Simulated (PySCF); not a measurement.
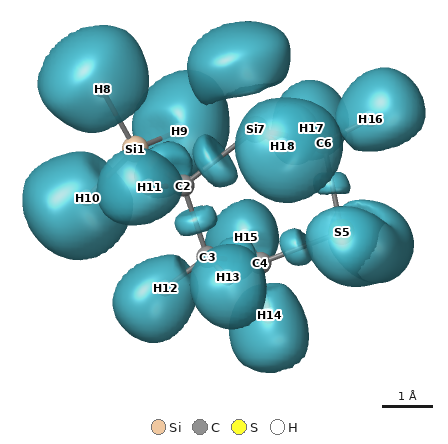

Figure. C$_{4}$H$_{11}$SSi$_{2}$ (SMILES [SiH3][C@H]1CCSC[SiH]1) (doublet). Isosurface of the ELF at 0.8 (cyan), seen at a tilt. Core shells and regions of very low density are left out.

Geometry: GFN2-xTB.

Theory: UKS B3LYP, pcH-1 on C H S Si, non-relativistic, mean-field spin-orbit, GIAO (PySCF).

```tsv
atom	x (Å)	y (Å)	z (Å)
Si	1.8860	0.8375	0.7310
C	0.9095	0.0470	-0.7092
C	0.3402	-1.3386	-0.3845
C	-0.7494	-1.3224	0.6754
S	-2.3382	-0.6486	0.0946
C	-1.8795	1.1179	-0.0419
Si	-0.4733	1.2128	-1.3149
H	2.6331	1.9667	0.1789
H	1.0010	1.3317	1.7906
H	2.7963	-0.1531	1.3158
H	1.6210	-0.0821	-1.5320
H	1.1477	-1.9863	-0.0250
H	-0.0680	-1.7951	-1.2920
H	-0.9895	-2.3395	0.9885
H	-0.4428	-0.7477	1.5507
H	-2.7833	1.6263	-0.3657
H	-1.6218	1.4716	0.9546
H	-0.9979	0.8084	-2.6265
```

> What do the ELF domains correspond to?

The surface consists of two regions between bonded C–C atoms (shared pairs), two regions between bonded C–S atoms (shared pairs), three regions between bonded C–Si atoms (shared pairs), eleven regions around hydrogen nuclei, one lobe on S, pointing away from the bonds (non-bonding electrons, which may merge into one lobe) and one lobe on Si, pointing away from the bonds (non-bonding electrons).

Values along some short contacts:
C–C (1.52 Å): the ELF peaks at about 0.95 between the atoms (a covalent bond). C–S (1.82 Å): the ELF peaks at about 0.90 between the atoms, as expected for localised, covalent bonding.

Time and hardware: the PySCF run behind this (18 atoms in its input) took 2.6 min on one thread of Arm Neoverse V1, with a peak memory of 1.1 GiB. The host was shared with other jobs.
